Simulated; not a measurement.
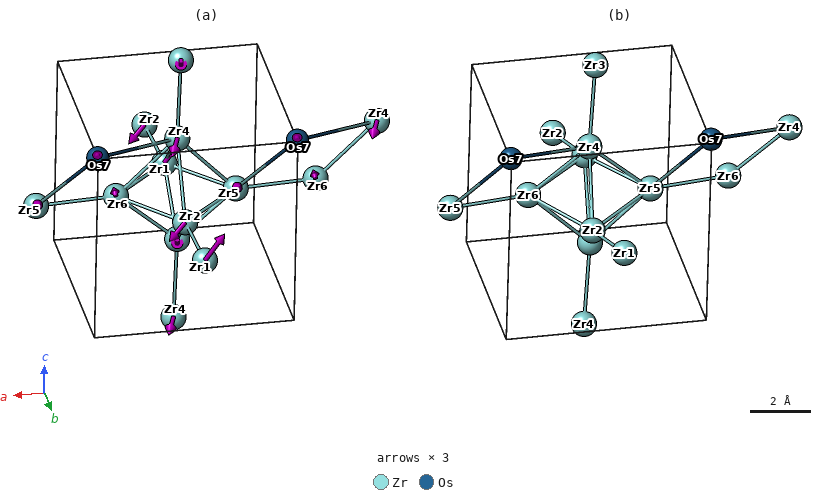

The structure of a crystal of Zr6Os (a generated structure, set up in P1) (coarse preliminary run) before (left) and after (right) a relaxation, at one scale. The purple arrows give the displacements (the part carried along by the change of the cell is left out), 3 times their true length.

Style: ball-and-stick. Shown: the cell of the calculation, reduced to other axes, from a free direction. Lengths and directions refer to the drawn axes.

Computed with an electronic-structure code, DFT PBE, scalar-relativistic, plane waves, PAW.

The input:
```yaml
crystal:
  lattice:
    - [6.8544231267, -0.0643310197, -0.0286381234]
    - [-0.0643310197, 6.8315125016, -0.0727742719]
    - [-0.0286381234, -0.0727742719, 6.8460795123]
  atoms:
    - { symbol: Zr, position: [0.5002444217, 0.4994614022, 0.2127947561] }
    - { symbol: Zr, position: [0.4829970331, 0.511589506, 0.788244229] }
    - { symbol: Zr, position: [0.2258176583, 0.4867593109, 0.4922676394] }
    - { symbol: Zr, position: [0.8051952699, 0.5028306075, 0.5204737697] }
    - { symbol: Zr, position: [0.4936757416, 0.2032522303, 0.5159081488] }
    - { symbol: Zr, position: [0.4995071964, 0.7996365717, 0.4979891598] }
    - { symbol: Os, position: [-0.007437321, -0.0035296285, -0.0276777028] }
basis:
  ecutwfc: 420
kpoints:
  mp_grid: { grid: [4, 4, 4] }
hamiltonian:
  xc: pbe
scf:
  occupations: { method: gaussian, width: 0.2 }
  lower_state_search: "off"
output:
  forces: true
  stress: true
  eigenvalues: true
relax:
  adjacent_minimum: "off"
  f_tol: 0.025
  max_steps: 60
  cell: { stress_tol: 0.25 }
```

Launched with:
```bash
dft run input.yaml --threads 1 --pin off --max-ram 2048MiB --backend cpu --events-out ev --progress --plain --runs-dir out
```

What changed between the two?

Answer. The run was cut off at its time limit before the relaxation converged, so the last structure is only a point on the way. The atom that moves furthest relative to the cell is Zr1 (0.39 Å along [−2 0 3]). Largest moves by element: Zr 0.39 Å, Os 0.15 Å. Cell: a 6.832 → 6.851 Å (+0.3 %), b 6.847 → 6.783 Å (−0.9 %), c 6.855 → 6.781 Å (−1.1 %), α 90.5° → 91.0°, β 91.1° → 92.1°, γ 91.2° → 91.0°. Volume −1.8 %. Among the contacts that change: Zr4–Os7 4.682 → 4.347 Å, Zr5–Os7 4.863 → 4.571 Å, Zr2–Zr3 2.675 → 2.964 Å, Zr1–Zr3 2.696 → 2.958 Å. Bond angles that change, for instance: Zr2–Zr1–Zr3 133.4° → 112.8°, Zr1–Zr4–Zr3 130.7° → 110.3°, Zr1–Zr3–Zr4 138.3° → 157.9°. The space group stays P1 (No. 1). The energy falls by 203 meV per atom in 2 geometry steps. Largest force component: 1.6 eV/Å at the start, 1.2 eV/Å at the end. Pressure: 0.43 GPa at the start and −2.05 GPa at the end.

Time and hardware: the PBE cell relaxation behind this (7 atoms in its input) was stopped at its time limit after 4.3 min of wall time on one thread of Arm Neoverse V2, with a peak memory of 0.73 GiB. The host was shared, and the program was a development build.
